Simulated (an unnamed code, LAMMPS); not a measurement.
**What do other settings change for liquid hydrogen fluoride at 293 K (116 atoms)?**

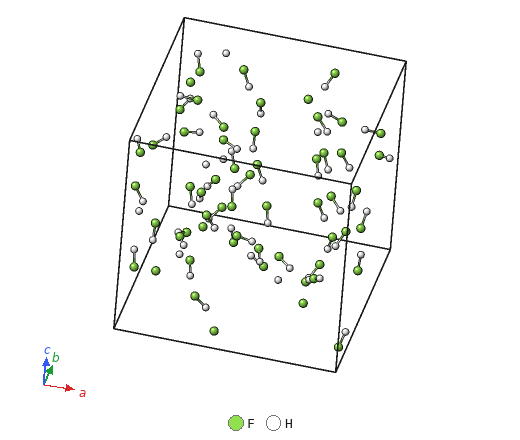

The cell (fluorine green, hydrogen white). Bonds to atoms that aren't drawn are left out. Some periodic images of atoms are drawn too.

Density of this cell: 1.01 g/cm³. The cell holds 116 atoms: 58 F and 58 H. Its edges and angles: a = 12.400 Å, b = 12.400 Å, c = 12.400 Å, α = 90.0°, β = 90.0°, γ = 90.0°. 58 hydrogen fluoride placed at random, at 1.01 g/cm³; overlaps pushed apart, then 10 ps at 393 K with a harmonic two-site HF with charges of 0.5 e and a 12-6 site on F. Snapshot after 20 ps at 293 K and fixed volume.

Geometry: as built.

Reference run: Kohn-Sham DFT, PBE, PAW (set soft_2), plane waves (unnamed code), cutoff 420 eV, Γ point, fermi-dirac smearing of 0.05 eV.

| Property | Result |
| --- | --- |
| r.m.s. force component | 0.7901 eV/Å |
| pressure | 3.763 GPa |
| gap (highest filled to lowest empty level) | 7.173 eV |
| SCF cycles | 9 |
| time | 9.8 s on 4 threads of AMD EPYC 9R45, shared host |

Variants, in no order:
A. cutoff 600 eV
B. functional PBEsol
C. cutoff 200 eV
D. total_charge = -1

**Question.** Rank the variants by how far their forces lie from the reference's, least first.

A, D, B, C.

| variant | Δ force, r.m.s. (meV/Å) | share of r.m.s. force (%) |
| --- | --- | --- |
| A. cutoff 600 eV | 10.7 | 1.35 |
| D. total_charge = -1 | 29.3 | 3.71 |
| B. functional PBEsol | 122 | 15.5 |
| C. cutoff 200 eV | 1180 | 149 |

[Hosts, paths, dates, database ids (printed as entryN), source tags and the programs' standing remarks are cut or masked in the printed files.]
